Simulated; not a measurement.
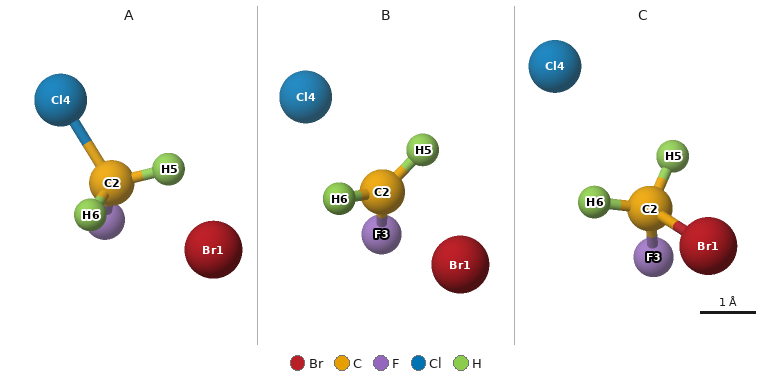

Three geometries of CH$_{2}$BrClF (charge −1): a saddle point and the two relaxed ends that it joins, in shuffled order. Style: ball-and-stick. Shown from a free direction. Sticks join atoms that are closer than about 1.2 times the sum of their covalent radii (a little more with hydrogen).

Stationary points at PBE0-D4/def2-TZVPD, single-point energies with CCSD(T)/CBS, RPA@PBE, r2SCAN0-D4 (def2-TZVPPD where no basis is named). The energies are electronic, without zero-point or thermal terms, and both ends are the relaxed geometries reached downhill from the saddle, with any fragments still in contact. CCSD(T)/CBS stands for a frozen-core estimate: MP2 correlation extrapolated from def2-TZVPPD and def2-QZVPPD, CCSD(T) minus MP2 from the smaller set.

Q: Which frame is the transition state, what reaction does it lead through, and what barrier is to be expected?

A: Frame B is the saddle point. Counted by bonded pieces, C holds CH₂BrF + Cl and A holds Br + CH₂ClF. From C over the saddle to A, a bond forms: C2–Cl4 (3.18 → 2.40 → 1.79 Å). A bond breaks: Br1–C2 (1.97 → 2.45 → 3.41 Å). The saddle has one imaginary mode, 366i cm⁻¹. The end C keeps a soft imaginary mode of 62i cm⁻¹, so it isn't quite a minimum. The end A keeps a soft imaginary mode of 50i cm⁻¹, so it isn't quite a minimum. With CCSD(T)/CBS the barrier is 0.49 eV from C and 0.83 eV from A, and A lies 0.34 eV below C.

| level | barrier from C (eV) | barrier from A (eV) | A less C (eV) |
| --- | --- | --- | --- |
| CCSD(T)/CBS | 0.49 | 0.83 | −0.34 |
| RPA@PBE | 0.43 | 0.73 | −0.30 |
| r2SCAN0-D4 | 0.34 | 0.71 | −0.37 |

Against CCSD(T)/CBS, RPA@PBE comes closest on the barrier from C (−0.06 eV) and r2SCAN0-D4 misses most (−0.16 eV).

Limits of the set-up: the start holds two separate molecules, 2.7 Å apart at their closest, whose relative position is a soft coordinate.

Timing: 9 of the runs behind this (inputs of 6 atoms) took 2.1 to 66 s of wall time each (median 2.9 s), on 4 threads of virtual AMD Turin. For example: r2SCAN0-D4/def2-TZVPPD (3 runs), 2.1 to 2.9 s each; PBE0-D4/def2-TZVPD vibrational analysis (3 runs), 39 to 66 s each. Launch command: `dft run in.yaml --threads 4 --pin off --events-out ev --progress --plain --max-ram 9574MiB`. The times give a sense of scale, and aren't a controlled comparison. The hosts were shared with other jobs. The program was a development build.
